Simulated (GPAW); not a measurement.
# Eigenchannels: W chain with one Na atom in line

The transmission of a W chain with one Na atom in line is taken apart here into eigenchannels, independent ways through the junction (PBE in GPAW, DZP basis). They are numbered by size at each energy, so that one number can stand for different waves at different energies. The atoms stand where they were built, without relaxation. Spin–orbit coupling is left out. Both spins are treated alike.

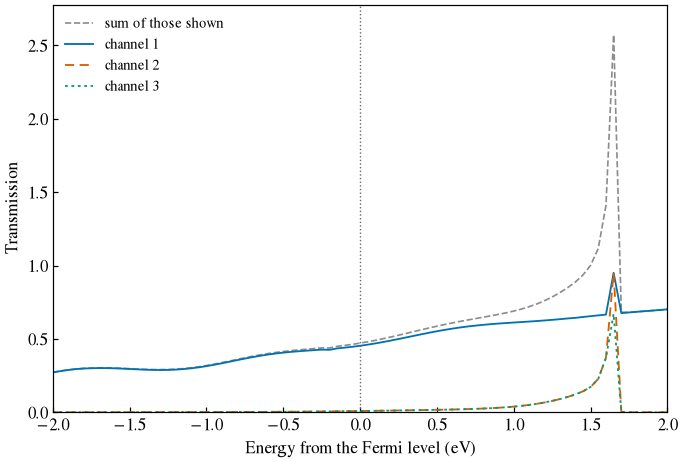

At the Fermi level channel 1, channel 2 and channel 3 pass 0.45, 0.01 and 0.01 of an electron wave for each spin; at low temperature one of them carries about 95 % of the current. In this window channel 2 passes more than a tenth only between 1.35 and 1.65 eV. The leads are straight, evenly spaced chains, which a free chain of such atoms needn't be.

Unless a measurement is named, the values are calculated.

Measured cost: 5.8 min on 1 thread of Arm Neoverse N1, shared host (GPAW, transmission, PBE, LCAO, NaW14, 15 atoms, k-mesh 1×1×3, basis dzp, transverse mesh 1×1).
